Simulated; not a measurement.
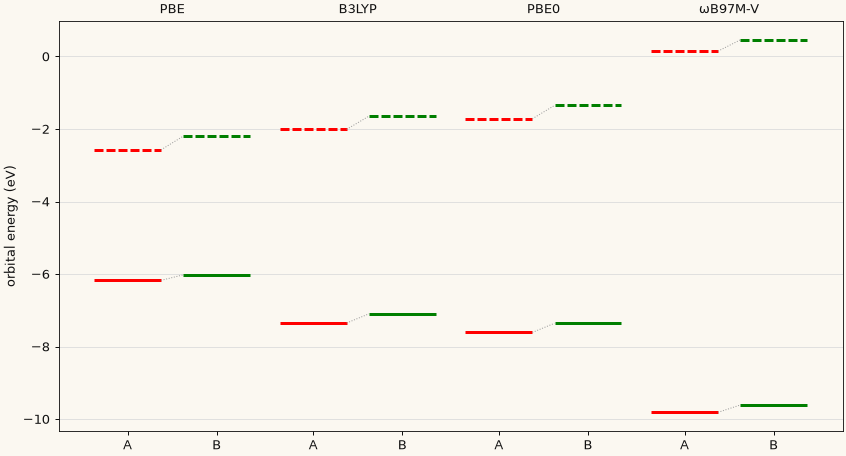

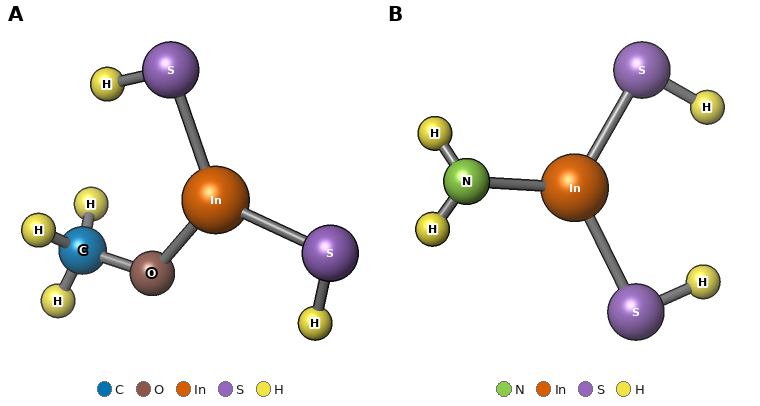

One change: A, CH₅InOS₂ (SMILES C[O][In]([SH])[SH]), becomes B, InNH₄S₂ (SMILES [NH2][In]([SH])[SH]). CH₃O (bound through O) on In is replaced by NH₂. HOMO (solid) and LUMO (dashed) computed in def2-TZVPP at PBE0-D4/def2-TZVP geometries, both minima by their frequencies, gas phase. Empty levels above zero depend strongly on the basis.

Question: What does the change do to HOMO and LUMO?

Answer: PBE: the HOMO rises by 0.15 eV, the LUMO rises by 0.38 eV, and the separation goes from 3.60 to 3.82 eV. B3LYP: the HOMO rises by 0.25 eV, the LUMO rises by 0.36 eV, and the separation goes from 5.34 to 5.45 eV. PBE0: the HOMO rises by 0.25 eV, the LUMO rises by 0.37 eV, and the separation goes from 5.89 to 6.01 eV. ωB97M-V: the HOMO rises by 0.20 eV, the LUMO rises by 0.31 eV, and the separation goes from 9.96 to 10.07 eV.

Question: Do the functionals agree on the effect?

Answer: They agree on the direction for both levels; the HOMO shift lies between 0.15 and 0.25 eV and the LUMO shift between 0.31 and 0.38 eV, while the separations themselves differ by up to 6.4 eV between functionals.

Known limits of this run: core potentials past krypton; spin-orbit coupling is left out, and with In it can shift these values; one conformer of each flexible molecule.
